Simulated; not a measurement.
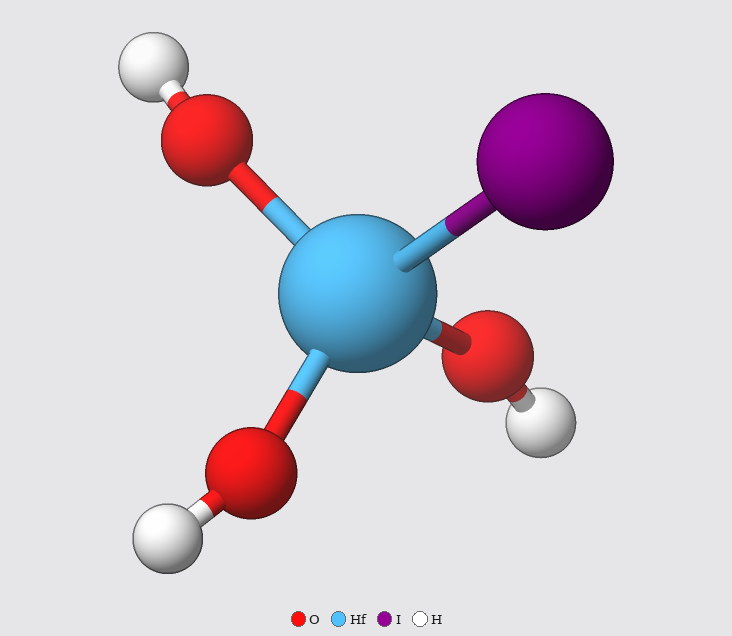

The structure as it stands in the input.

Input:

```yaml
crystal:
  periodic: [false, false, false]
  atoms:
    - {symbol: O, position_ang: [-1.096967, 1.131186, 0.951729]}
    - {symbol: Hf, position_ang: [0.045041, 0.150345, -0.227008]}
    - {symbol: O, position_ang: [1.717979, -0.201754, 0.629044]}
    - {symbol: O, position_ang: [-0.791245, -1.495118, -0.725720]}
    - {symbol: I, position_ang: [0.496306, 1.652466, -2.496796]}
    - {symbol: H, position_ang: [-1.868172, 1.369407, 1.455924]}
    - {symbol: H, position_ang: [2.410683, -0.178475, 1.281233]}
    - {symbol: H, position_ang: [-0.913634, -2.428066, -0.868407]}
basis:
  gaussian: {orbitals: def2-SVP}
hamiltonian: {xc: {name: PBE}}
md: {timestep: 0.5 fs, n_steps: 20, ensemble: nvt_nose_hoover, temperature: 700, initial_velocities: maxwell_boltzmann, seed: 13}
```

It was started with:

```sh
dft run in.yaml --threads 4 --pin off --events-out ev --progress --plain --max-ram 10444MiB
```

What the program printed (its end):

```
mean field -15593.62917939 eV, -573.0553026012 hartree, gradient 8.6e-6 eV, S^2 0.000000; 1 other end points of the search recorded, 0 dependent functions left out
the calculation of the forces begins
reference -15593.62925109 eV, -573.0553052360 hartree; 32, 32 occupied and 83, 83 virtual orbitals, 1233 factors
md step    20: t =    10.00 fs  T =   444.3 K  F+E_penalty+E_count = -15593.62917939 eV  E_kin = 0.344586 eV  conserved = -15593.28505787 eV  (30 SCF iters)
Total energy: -15593.62925109 eV, -573.0553052360 hartree
Atom 0 at    -1.181506     1.154165     1.006740 Å, force     2.498075    -1.419266    -1.537699 eV/Å
Atom 1 at     0.050908     0.136019    -0.204802 Å, force    -2.120610     0.730308     0.150310 eV/Å
Atom 2 at     1.733289    -0.219877     0.621501 Å, force    -1.789248    -0.916096    -1.355377 eV/Å
Atom 3 at    -0.811130    -1.515975    -0.739824 Å, force     0.313780     0.458850     0.065414 eV/Å
Atom 4 at     0.501514     1.670408    -2.527873 Å, force    -0.048665    -0.249698     0.399699 eV/Å
Atom 5 at    -1.966537     1.566038     1.316216 Å, force    -1.306723     0.618130     0.527468 eV/Å
Atom 6 at     2.450478     0.073836     1.113098 Å, force     2.453413     0.846628     1.712525 eV/Å
Atom 7 at    -1.135203    -2.345204    -1.109660 Å, force    -0.000022    -0.068857     0.037660 eV/Å
Dipole moment:    -0.130517    -0.339248     0.511070 e Å
```

Self-consistency was reached.

A run of the calculation behind this (8 atoms in its input) took 26 s of wall time on 4 threads of Arm Neoverse V2. The host was shared with other jobs. The program was a development build.
